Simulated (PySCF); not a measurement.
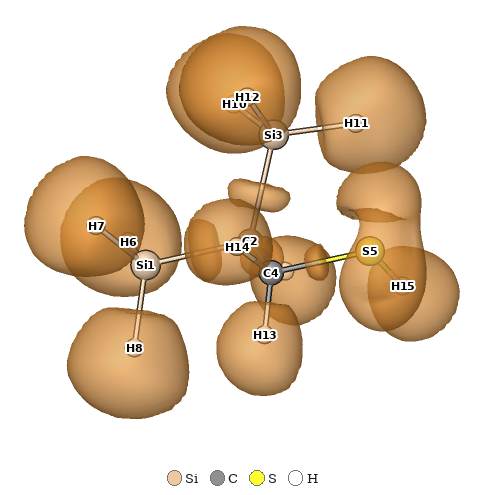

Figure 1: C2H10SSi2 (SMILES [SiH3]C([SiH3])CS). Isosurface of the ELF at 0.85 (orange), seen at a tilt. Core shells and regions of very low density are left out.

Geometry: GFN2-xTB.

The calculation used PBE0/pcSseg-1, SCF density, gas phase, non-relativistic (PySCF 2.14.0).

```xyz
15

Si    1.9267   -0.4368    0.1743
C     0.0309   -0.2420    0.2701
Si   -0.5435    1.5263    0.7239
C    -0.5925   -0.6982   -1.0322
S    -2.4141   -0.5144   -1.0662
H     2.5007   -0.1252    1.4811
H     2.4593    0.4560   -0.8550
H     2.2474   -1.8235   -0.1801
H    -0.3213   -0.9116    1.0640
H     0.3476    2.0346    1.7678
H    -1.9121    1.5083    1.2385
H    -0.4580    2.3621   -0.4720
H    -0.3736   -1.7443   -1.2551
H    -0.2521   -0.0879   -1.8687
H    -2.6499   -1.2953   -0.0124
```

**Identify the bonds, lone pairs and shells in this picture.**

At this value the surface marks out one region between bonded C–C atoms (shared pairs), one region between bonded C–S atoms (shared pairs), two regions between bonded C–Si atoms (shared pairs), ten regions around hydrogen nuclei and one lobe on S, pointing away from the bonds (lone pairs, which may merge into one lobe). Profiles from the grid: C–C (1.51 Å): the ELF peaks at about 0.95 between the atoms: a shared electron pair. C–S (1.83 Å): the ELF peaks at about 0.90 between the atoms, as expected for localised, covalent bonding.

Time and hardware: the PBE0/pcSseg-1 NMR shielding run behind this (15 atoms in its input) took 47 s of wall time on one thread of Arm Neoverse N1, with a peak memory of 0.73 GiB. The host was shared with other jobs, which can slow a run.
